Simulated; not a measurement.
# 68P₂O₅–32SrO (mol %) glass: pair distribution functions

A 68P₂O₅–32SrO (mol %) glass at 2.84 g/cm³. 103 atoms were held at 4000 K as a melt, then quenched to 300 K at 50 K/ps, with the pair potential of Pedone and co-workers (2006). After that the atoms were relaxed with RPBE in the fixed cell. At this density RPBE finds a pressure of 2.5 GPa: the cell would rather grow. g(r) compares the number of pairs at each distance with that of a uniform spread of atoms; distances are smeared by 0.09 Å. Other pairs aren't drawn.

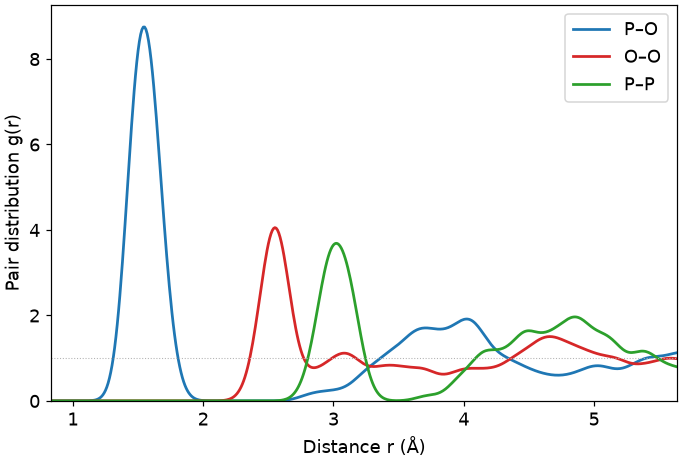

The P–O bonds average 1.57 Å, with a spread of 0.08 Å, and no P–O pair lies between 1.77 and 2.78 Å, so neighbours can be counted without a choice of cutoff: every P atom has four. The first O–O peak is at 2.55 Å, 1.62 times the bond length; in a regular tetrahedron the edge is 1.63 times the distance from the centre to a corner. The curves end at 5.6 Å, half the width of the periodic box.

Unless a measurement is named, the values are calculated.

The run (relaxation of atoms, RPBE, Sr6P26O71, 103 atoms, k-mesh 1×1×1, cutoff 420 eV) took 12 min on 4 threads of Arm Neoverse N1, shared host.
